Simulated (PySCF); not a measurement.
Spin–spin coupling calculation of CH₃Cl₂FGe

CH₃Cl₂FGe, SMILES [F][GeH2][CH](Cl)Cl, computed with M06-2X/pcSseg-1 indirect spin-spin coupling, non-relativistic, gas phase (PySCF 2.14.0).

The run did not end well. The geometry comes from this level: GFN2-xTB.

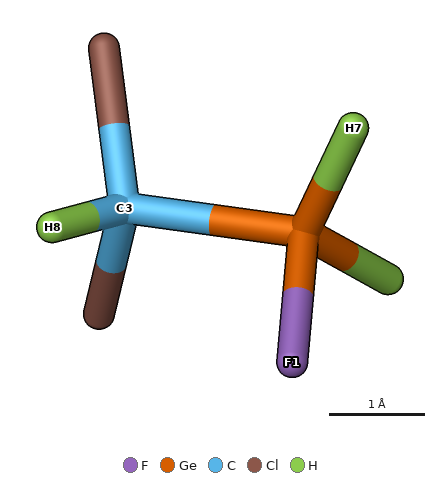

The input geometry (stick view, seen at a tilt; atoms are numbered from 1 in the order of the input). Sticks mark near contacts.

### What the run reported

```json
{"quantity": "outcome", "value": "not converged"}
{"quantity": "total energy", "value": "−2584.634470 hartree"}
{"quantity": "HOMO", "value": "−144.03 eV"}
{"quantity": "LUMO", "value": "−125.95 eV"}
{"quantity": "dipole moment", "value": "456.30 D"}
{"quantity": "hardware", "value": "1 CPU thread, shared host"}
{"quantity": "wall time", "value": "47 s"}
{"quantity": "peak memory", "value": "0.55 GiB"}
```

### What went wrong

Some settings of this run were drawn to be unusual or wrong. The run did not converge. At least one of its steps failed, so the values that rest on that step are not results. Spin–orbit coupling is left out, which matters for the heavy atoms.

### Input
```
{"job": {"kind": "j", "xc": "M06-2X", "basis": "pcSseg-1", "scf": {"diis": false, "max_cycle": 88}}, "charge": 0, "multiplicity": 1}
F      1.637133    -1.264352     0.689796
Ge     0.964093     0.240705     0.120747
C     -0.986466    -0.169571    -0.031737
Cl    -1.907906     1.338353     0.073550
Cl    -1.230937    -0.940969    -1.604742
H      1.606359     0.439172    -1.216640
H      1.306371     1.210518     1.217213
H     -1.379592    -0.844445     0.727247
```

The first line tells a small driver script what to run in PySCF; the rest is the geometry in Å.

Launch command:
```bash
OMP_NUM_THREADS=1 python <driver script> task.json out
```

### Output
```
final grid: 75464 points
cycle   1  E = -3136.7082762693  dE = -2.173e-01  |g| = 9.031e-01  |ddm| = 2.770e+00
cycle   2  E = -3136.6375986092  dE =  7.068e-02  |g| = 1.105e+00  |ddm| = 1.293e+00
cycle   3  E = -3136.5466203709  dE =  9.098e-02  |g| = 1.322e+00  |ddm| = 1.479e+00
cycle   4  E = -3136.2268683743  dE =  3.198e-01  |g| = 1.859e+00  |ddm| = 1.968e+00
cycle   5  E = -3135.9518152597  dE =  2.751e-01  |g| = 2.207e+00  |ddm| = 2.495e+00
cycle   6  E = -3129.8715373184  dE =  6.080e+00  |g| = 5.417e+00  |ddm| = 5.503e+00
cycle   7  E = -3099.8627205383  dE =  3.001e+01  |g| = 9.619e+00  |ddm| = 1.319e+01
cycle   8  E = -2926.8740411645  dE =  1.730e+02  |g| = 1.936e+01  |ddm| = 3.052e+01
cycle   9  E = -2670.3706247751  dE =  2.565e+02  |g| = 2.869e+01  |ddm| = 3.845e+01
cycle  10  E = -2617.2995489270  dE =  5.307e+01  |g| = 3.439e+01  |ddm| = 5.424e+01
[... 68 cycles left out ...]
cycle  79  E = -2480.3171358812  dE =  1.043e+02  |g| = 3.724e+01  |ddm| = 4.523e+01
cycle  80  E = -2584.6344702229  dE = -1.043e+02  |g| = 4.164e+01  |ddm| = 4.523e+01
cycle  81  E = -2480.3171358812  dE =  1.043e+02  |g| = 3.724e+01  |ddm| = 4.523e+01
cycle  82  E = -2584.6344702229  dE = -1.043e+02  |g| = 4.164e+01  |ddm| = 4.523e+01
cycle  83  E = -2480.3171358812  dE =  1.043e+02  |g| = 3.724e+01  |ddm| = 4.523e+01
cycle  84  E = -2584.6344702229  dE = -1.043e+02  |g| = 4.164e+01  |ddm| = 4.523e+01
cycle  85  E = -2480.3171358812  dE =  1.043e+02  |g| = 3.724e+01  |ddm| = 4.523e+01
cycle  86  E = -2584.6344702229  dE = -1.043e+02  |g| = 4.164e+01  |ddm| = 4.523e+01
cycle  87  E = -2480.3171358812  dE =  1.043e+02  |g| = 3.724e+01  |ddm| = 4.523e+01
cycle  88  E = -2584.6344702229  dE = -1.043e+02  |g| = 4.164e+01  |ddm| = 4.523e+01
SCF not converged, last energy = -2584.6344702229
```

Hardware: one thread of Intel Xeon Platinum 8488C. The machine was shared with other jobs.
